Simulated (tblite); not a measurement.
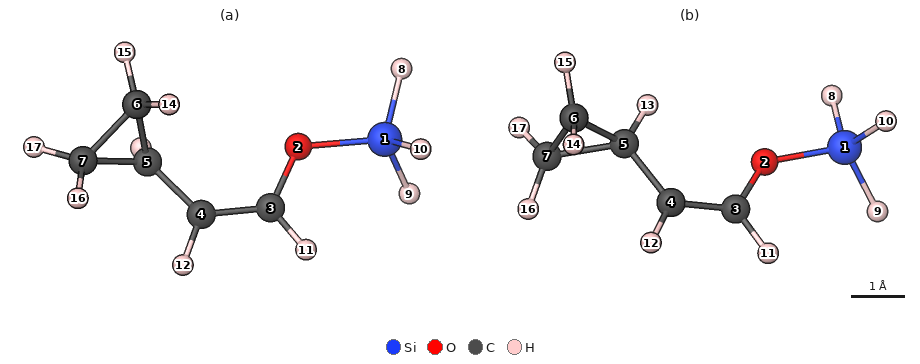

The structure of C₅H₁₀OSi before (left) and after (right) a relaxation, at one scale.

A ball-and-stick model, seen at a tilt.

The calculation used GFN2-xTB geometry optimisation, gas phase (tblite 0.8.0). 

Question: What changed between the two?

Answer: After 122 geometry steps the energy has fallen by 31.1 kJ/mol. The largest move after the best rigid fit is that of H13, 1.45 Å. Largest moves by element: H 1.45 Å, C 0.68 Å, Si 0.42 Å, O 0.35 Å. Some distances before and after: Si1–O2 1.673 → 1.623 Å, Si1–H8 1.490 → 1.453 Å, O2–C3 1.379 → 1.352 Å, C4–H12 1.102 → 1.079 Å. Among the angles between lasting bonds that change: Si1–O2–C3 119.8° → 132.7°, O2–Si1–H8 109.5° → 99.2°, H8–Si1–H10 109.2° → 113.8°. Among other motions, torsion angles change about C4–C5 by about 65°. Cost: 0.8 s on 1 thread of Arm Neoverse V1 (shared host).
